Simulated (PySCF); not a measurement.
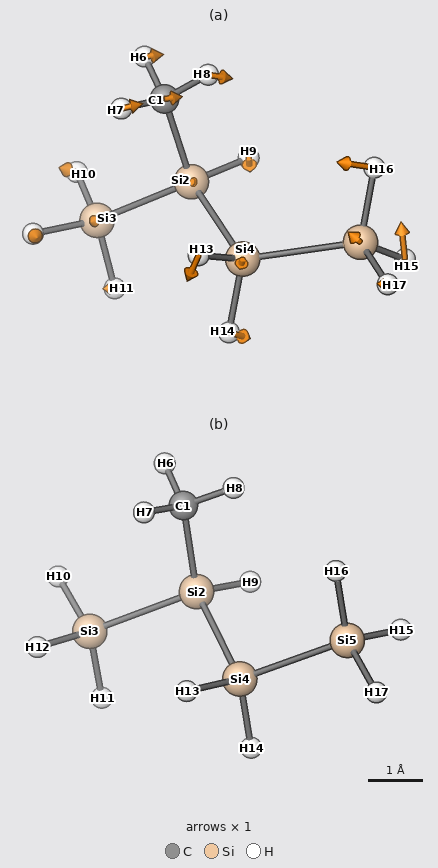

The structure of CH12Si4 before (top) and after (bottom) a relaxation, at one scale. The orange arrows give the displacements, at their true length.

A ball-and-stick model, seen at a tilt.

The start comes from GFN2-xTB. Its atoms were then displaced at random by about 0.01 Å.

Method: PySCF, PBE0-D3(BJ)/def2-SVP geometry optimisation, gas phase. 

**What changed between the two?**

After 12 geometry steps the energy has fallen by 28.4 kJ/mol. The largest move after the best rigid fit is that of H16, 0.90 Å. Largest moves by element: H 0.90 Å, C 0.39 Å, Si 0.38 Å. Near-neighbour distances that change, for instance: Si4–Si5 2.287 → 2.346 Å, Si3–H10 1.442 → 1.498 Å, Si2–H9 1.461 → 1.500 Å, Si3–H11 1.469 → 1.496 Å. Among the angles between lasting bonds that change: Si3–Si2–Si4 120.2° → 109.0°, Si2–Si4–Si5 116.5° → 109.4°, C1–Si2–H9 104.1° → 110.2°. Among other motions, groups turn about Si2–Si4 by about 30°.

The PBE0-D3(BJ)/def2-SVP geometry optimisation behind this (17 atoms in its input) needed 5.5 min (wall time) on one thread of Intel Xeon at 2.5 GHz, with a peak memory of 0.59 GiB. The host was shared, so the time is rough.
